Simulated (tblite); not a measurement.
# C6H13BO2: the cost of one run

Programs: tblite 0.8.0 and PySCF 2.14.0, with density-fitted response routines of our own. Each step states its level of theory. These are calculated values for one molecule, in the gas phase or a continuum, unless marked as measured. Atoms count from 0, in the outputs and in this text.

**1. Starting geometry**

22 atoms, charge 0, multiplicity 1; geometry from: force field or distance geometry start.

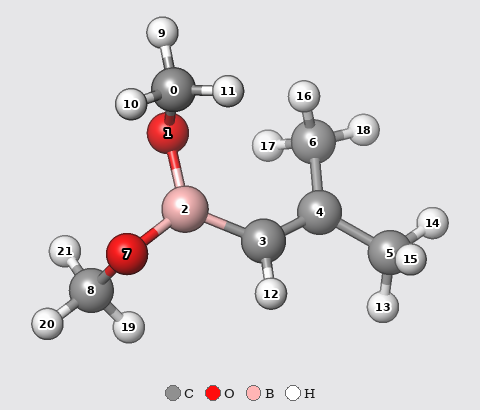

The starting geometry (carbon grey, oxygen red, boron pink, hydrogen white), atoms numbered.

**2. Relaxing the molecule with GFN2-xTB**

Job settings and geometry (Å):

```
{"job": {"kind": "relax", "xc": "GFN2-xTB", "basis": "xTB"}, "charge": 0, "multiplicity": 1}
C     -1.833300     1.898900     0.146500
O     -1.507400     0.757200    -0.602500
B     -0.980000    -0.273600     0.339900
C      0.558500    -0.434700     0.608000
C      1.570100     0.105000    -0.084900
C      2.980100    -0.191000     0.336000
C      1.339200     0.973000    -1.313600
O     -1.938200    -1.124400     1.062500
C     -2.189300    -2.277900     0.280300
H     -2.197400     2.680200    -0.554900
H     -2.681400     1.695900     0.853200
H     -0.967500     2.319800     0.691700
H      0.797200    -1.089900     1.463500
H      3.173200    -1.285700     0.292900
H      3.726800     0.321700    -0.310100
H      3.138900     0.164200     1.392200
H      0.837100     1.917100    -1.012900
H      0.715800     0.418800    -2.050800
H      2.293000     1.242000    -1.800700
H     -1.263900    -2.875400     0.131000
H     -2.918500    -2.911400     0.828800
H     -2.663400    -2.010400    -0.696900
```

On the command line:

```sh
$ OMP_NUM_THREADS=1 python probes_run.py task.json out
```

The driver reads the jobs from task.json and runs them one after another.

**Question.** How long does this first job take on 1 thread of Intel Xeon at 2.50GHz, shared host, and how much memory does it need?

About 6.4 s, with a peak of 0.18 GiB.
